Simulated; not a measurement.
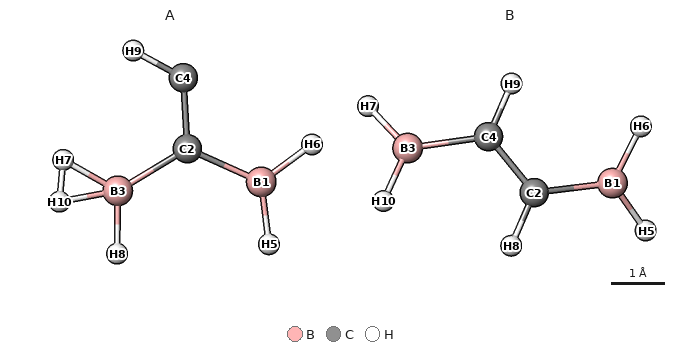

Two geometries of C2H6B2, drawn at one scale. One is the start of a relaxation, the other its converged end. The picture is a ball-and-stick view, seen at a tilt.

Computed with RKS PBE-D4/def2-SVP. Settings: force threshold 0.03 eV/Å; at most 250 steps.

Question: Which of the two is the end point?

Answer: Structure B is the relaxed one. H7 moves most after the best rigid fit: 1.35 Å. Largest moves by element: H 1.35 Å, C 1.31 Å, B 1.26 Å. Some distances before and after: B3–H8 1.197 → 2.707 Å, H7–H10 0.803 → 2.103 Å, C2–H8 2.400 → 1.109 Å, C2–B3 1.548 → 2.549 Å. New bonds form, among them: B3–C4 (2.48 → 1.55 Å), C2–H8 (2.40 → 1.11 Å). Bonds break, among them: B3–H8 (1.20 → 2.71 Å), C2–B3 (1.55 → 2.55 Å). Among the angles between lasting bonds that change: H7–B3–H10 39.9° → 119.4°, C2–C4–H9 121.9° → 117.0°, B1–C2–C4 117.6° → 121.3°. Among other motions, groups turn about C2–C4 by about 170°, B1–C2 by about 30°. The energy falls by 591.7 kJ/mol in 34 accepted moves (39 points after the start). Largest force component: 4.2 eV/Å at the start, 0.028 eV/Å at the end. The line search rejected the trial steps at points 11, 28, 34, 35, 37 of the run, counted from 0. The forces were under the threshold at step 36 (counted from 0), but the run went on from there.

Timing: the run behind this (10 atoms in its input) took 53 s on 2 threads of Arm Neoverse V1. Command: `dft run in.yaml --threads 2 --pin off --events-out ev --progress --plain --max-ram 4352MiB`. The host was shared, so the time is rough. The program was a development build.
